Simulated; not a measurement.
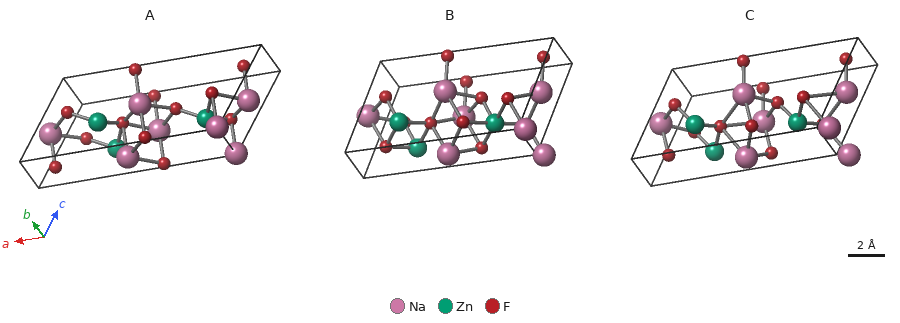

3 geometries from one relaxation of a crystal of Na2ZnF4 (built on the Zr2FeS4-8 type type), in shuffled order. A ball-and-stick model of the conventional cell (2 times the calculation's cell), seen from a free direction. Lengths and directions refer to the drawn axes.

All numbers below come from DFT, PBEsol, plane waves, PAW. (plane-wave cutoff 420 eV; k-point mesh 8 × 8 × 4; occupations fermi dirac; smearing width 0.03 eV; no spin polarisation; cell and atoms relaxed; force threshold 0.01 eV/Å; at most 120 steps)

Q: Order the frames from highest to lowest energy.

A: A, C, B. They are steps 0, 6, 23, at +2.627 eV per cell of the calculation, +0.701 eV per cell of the calculation relative to the last. The largest move relative to the cell is that of the Zn atom, 0.90 Å along [1 0 −1]. By element the largest moves are Zn 0.90 Å, F 0.83 Å, Na 0.52 Å. Cell: a 11.779 → 10.301 Å (−12.5 %), b 3.236 → 3.174 Å (−1.9 %), c 5.544 → 5.861 Å (+5.7 %), β 117.9° → 109.1°. Volume −3.0 %. Among the contacts that change: F–Zn 3.785 → 2.135 Å, Na–Zn 2.592 → 3.313 Å, Na–Zn 2.602 → 3.128 Å, Na–Na 3.102 → 3.532 Å. New near contacts form, among them: F–Zn (3.79 → 2.13 Å). Bond angles that change, for instance: F–Zn–F 107.4° → 180.0°, F–Na–F 86.8° → 116.7°, Na–F–Zn 74.4° → 104.3°. The space group (tolerance 0.01 Å) goes from Cm (No. 8) to C2/m (No. 12). After 18 accepted moves (23 points after the start) the energy has fallen by 2.627 eV per cell of the calculation. The largest force component goes from 3.7 to 0.0042 eV/Å. The pressure goes from −0.06 to 0.01 GPa. The line search rejected the trial step at point 12 of the run, counted from 0. At 4 points the geometry stayed and the basis and grid were re-selected for the new cell (energy shift of 46.7 meV per cell of the calculation at most each time).

The PBEsol relaxation behind this (7 atoms in its input) took 3 min on 4 threads of Arm Neoverse V1, with a peak memory of 0.54 GiB. Command: `dft run input.yaml --threads 4 --pin off --max-ram 4608MiB --backend cpu --events-out ev --progress --plain --runs-dir out`. The host was shared, so the time is rough. The program was a development build.
